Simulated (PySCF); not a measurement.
**What a change does: NMR shielding calculation on C$_{6}$H$_{10}$OSi**

System: C$_{6}$H$_{10}$OSi.
Method of run A: GIAO PBE0/6-311G** NMR shielding, non-relativistic, gas phase (PySCF 2.14.0).

The geometry comes from this level: GFN2-xTB. Text and figures count atoms from 1; the logs count them from 0 in places.

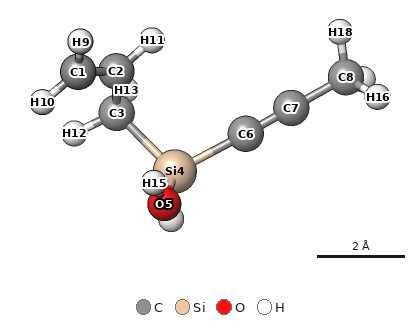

The structure (ball-and-stick view, seen at a tilt; atoms are numbered from 1 in the order of the input). Bond lengths as drawn: C–C 1.21 to 1.49 Å, C–H 1.08 to 1.09 Å, C–Si 1.85 to 1.92 Å, H–O 0.95 Å, H–Si 1.46 Å and O–Si 1.63 Å.

## Input file, run A
```
{"job": {"kind": "nmr", "xc": "PBE0", "basis": "6-311G**", "pop": true}, "charge": 0, "multiplicity": 1}
C     -2.975469     0.683565     0.040072
C     -1.820556     0.417623    -0.547145
C     -1.314439    -0.948041    -0.838114
Si    -0.002596    -1.458471     0.467006
O     -0.623268    -1.348232     1.968439
C      1.442077    -0.329561     0.218662
C      2.371538     0.411148     0.018823
C      3.488880     1.297872    -0.215852
H     -3.291066     1.690056     0.257707
H     -3.665540    -0.100394     0.309852
H     -1.147361     1.225381    -0.806475
H     -2.137170    -1.663127    -0.823649
H     -0.865874    -0.973534    -1.830019
H      0.373868    -2.863890     0.379695
H     -1.173375    -0.611264     2.221364
H      3.990035     1.525728     0.724576
H      4.201019     0.823829    -0.891014
H      3.140537     2.227626    -0.665582
```

The first line tells a small driver script what to run in PySCF; the rest is the geometry in Å.

Launched with:
```bash
OMP_NUM_THREADS=1 python <driver script> task.json out
```

Hardware: 1 CPU thread, shared host.

## Output (run A)
```
coarse grid: 15432 points
cycle   1  E = -598.8009403385  dE =  9.276e-01  |g| = 8.449e-01  |ddm| = 3.458e+00
cycle   2  E = -598.6801305214  dE =  1.208e-01  |g| = 1.171e+00  |ddm| = 1.670e+00
cycle   3  E = -598.9391665313  dE = -2.590e-01  |g| = 1.608e-01  |ddm| = 1.125e+00
cycle   4  E = -598.9443295332  dE = -5.163e-03  |g| = 5.652e-02  |ddm| = 1.616e-01
cycle   5  E = -598.9447801058  dE = -4.506e-04  |g| = 3.869e-02  |ddm| = 6.094e-02
cycle   6  E = -598.9451358146  dE = -3.557e-04  |g| = 5.322e-03  |ddm| = 2.739e-02
cycle   7  E = -598.9451421269  dE = -6.312e-06  |g| = 1.680e-03  |ddm| = 7.012e-03
final grid: 144104 points
cycle   8  E = -598.9449785318  dE = -4.107e-05  |g| = 9.342e-03  |ddm| = 3.778e-02
cycle   9  E = -598.9449623678  dE =  1.616e-05  |g| = 1.258e-02  |ddm| = 1.702e-02
cycle  10  E = -598.9449982206  dE = -3.585e-05  |g| = 1.792e-03  |ddm| = 1.060e-02
cycle  11  E = -598.9449989350  dE = -7.144e-07  |g| = 2.363e-04  |ddm| = 1.342e-03
cycle  12  E = -598.9449989442  dE = -9.249e-09  |g| = 1.576e-04  |ddm| = 3.281e-04
cycle  13  E = -598.9449989497  dE = -5.485e-09  |g| = 4.076e-05  |ddm| = 1.369e-04
cycle  14  E = -598.9449989500  dE = -3.026e-10  |g| = 2.034e-05  |ddm| = 3.915e-05
converged SCF energy = -598.9449989500

GIAO shielding tensors (ppm)
atom      isotropic    diamagn.    paramagn.     s11        s22        s33       span
  0 C       73.490     253.670    -180.180    -35.959     96.227    160.203    196.162
  1 C       49.058     256.921    -207.863    -69.985     50.083    167.078    237.063
  2 C      159.470     252.597     -93.127    145.542    161.387    171.481     25.939
  3 Si     392.672     878.661    -485.989    362.972    379.351    435.694     72.722
  4 O      316.275     391.453     -75.177    290.386    310.383    348.057     57.671
  5 C      103.941     266.811    -162.870     16.387     23.527    271.910    255.524
  6 C       80.758     275.601    -194.843    -13.709     -6.891    262.873    276.583
  7 C      184.940     242.774     -57.835    176.494    177.032    201.293     24.799
  8 H       26.838      31.319      -4.482     23.673     25.926     30.914      7.241
  9 H       26.797      31.735      -4.938     23.135     26.128     31.129      7.994
 10 H       25.560      34.891      -9.331     23.401     24.500     28.778      5.378
 11 H       30.233      32.282      -2.049     26.696     29.236     34.766      8.070
 12 H       30.365      32.463      -2.098     27.958     28.106     35.032      7.074
 13 H       27.098      29.405      -2.307     23.815     25.073     32.405      8.589
 14 H       30.144      33.035      -2.890     21.613     26.763     42.057     20.444
 15 H       30.051      27.855       2.195     25.166     28.329     36.657     11.490
 16 H       30.087      27.556       2.531     25.206     28.363     36.693     11.487
 17 H       30.115      29.548       0.567     25.069     28.830     36.446     11.378
```

For run B the input was changed thus:
```diff
-"basis": "6-311G**"
-"pop": true
+"basis": "pcSseg-1"
```

Predict how the results change.

The total energy of run B is 81.6 kcal/mol higher, which measures the change of settings and not a stability. The HOMO goes from −7.06 to −7.13 eV. The dipole moment goes from 2.30 to 2.21 D. Of all shieldings, the largest change is that of C1, by −5.9 ppm. The number of SCF iterations is the same. The basis functions go from 212 to 193.

## Output (run B)
```
coarse grid: 15432 points
cycle   1  E = -598.6184865024  dE =  9.177e-01  |g| = 8.198e-01  |ddm| = 4.093e+00
cycle   2  E = -598.5113222000  dE =  1.072e-01  |g| = 1.121e+00  |ddm| = 1.685e+00
cycle   3  E = -598.7507679255  dE = -2.394e-01  |g| = 1.532e-01  |ddm| = 1.096e+00
cycle   4  E = -598.7555639658  dE = -4.796e-03  |g| = 5.247e-02  |ddm| = 1.632e-01
cycle   5  E = -598.7559665832  dE = -4.026e-04  |g| = 3.521e-02  |ddm| = 5.906e-02
cycle   6  E = -598.7562634458  dE = -2.969e-04  |g| = 4.871e-03  |ddm| = 2.844e-02
cycle   7  E = -598.7562687823  dE = -5.336e-06  |g| = 1.537e-03  |ddm| = 5.826e-03
final grid: 144104 points
cycle   8  E = -598.8148816050  dE = -3.281e-05  |g| = 9.509e-03  |ddm| = 4.224e-02
cycle   9  E = -598.8148645822  dE =  1.702e-05  |g| = 1.302e-02  |ddm| = 1.876e-02
cycle  10  E = -598.8149027065  dE = -3.812e-05  |g| = 1.713e-03  |ddm| = 1.113e-02
cycle  11  E = -598.8149033727  dE = -6.661e-07  |g| = 2.079e-04  |ddm| = 1.397e-03
cycle  12  E = -598.8149033801  dE = -7.389e-09  |g| = 1.259e-04  |ddm| = 2.662e-04
cycle  13  E = -598.8149033836  dE = -3.499e-09  |g| = 2.810e-05  |ddm| = 1.172e-04
cycle  14  E = -598.8149033837  dE = -1.592e-10  |g| = 6.864e-06  |ddm| = 3.251e-05
converged SCF energy = -598.8149033837

GIAO shielding tensors (ppm)
atom      isotropic    diamagn.    paramagn.     s11        s22        s33       span
  0 C       67.592     254.431    -186.839    -43.787     89.557    157.008    200.795
  1 C       43.677     258.577    -214.899    -77.424     43.616    164.840    242.263
  2 C      156.246     256.083     -99.837    142.447    158.094    168.197     25.749
  3 Si     392.633     881.504    -488.872    363.887    379.849    434.163     70.276
  4 O      312.524     390.072     -77.548    287.529    306.702    343.340     55.811
  5 C       99.401     260.911    -161.510      9.792     17.564    270.847    261.055
  6 C       76.402     275.629    -199.227    -19.887    -13.020    262.112    281.999
  7 C      181.251     251.917     -70.666    172.825    173.364    197.563     24.738
  8 H       26.468      30.946      -4.478     23.259     25.490     30.654      7.395
  9 H       26.454      31.334      -4.881     22.803     25.738     30.820      8.018
 10 H       25.335      35.504     -10.168     23.243     24.257     28.506      5.264
 11 H       29.932      31.941      -2.008     26.309     28.652     34.836      8.527
 12 H       29.981      32.953      -2.973     27.321     27.640     34.981      7.660
 13 H       26.887      29.324      -2.437     23.420     24.957     32.284      8.864
 14 H       29.608      34.196      -4.588     20.838     26.178     41.809     20.972
 15 H       29.628      27.130       2.498     24.623     27.837     36.425     11.802
 16 H       29.678      26.631       3.046     24.693     27.861     36.479     11.786
 17 H       29.708      31.113      -1.404     24.520     28.375     36.230     11.710
```

## The two runs side by side

```csv
quantity,run A,run B
outcome,converged,converged
total energy (hartree),−598.944999,−598.814903
HOMO (eV),−7.06,−7.13
LUMO (eV),0.06,0.01
dipole moment (D),2.30,2.21
shielding of C1 (ppm),73.5,67.6
shielding of C2 (ppm),49.1,43.7
shielding of C3 (ppm),159.5,156.2
shielding of O5 (ppm),316.3,312.5
shielding of C6 (ppm),103.9,99.4
shielding of C7 (ppm),80.8,76.4
shielding of C8 (ppm),184.9,181.3
SCF iterations,14,14
basis functions,212,193
wall time (shared host),55 s,50 s
```

Hardware for the timed runs behind this: one thread of Arm Neoverse N1. The machines were shared with other jobs.
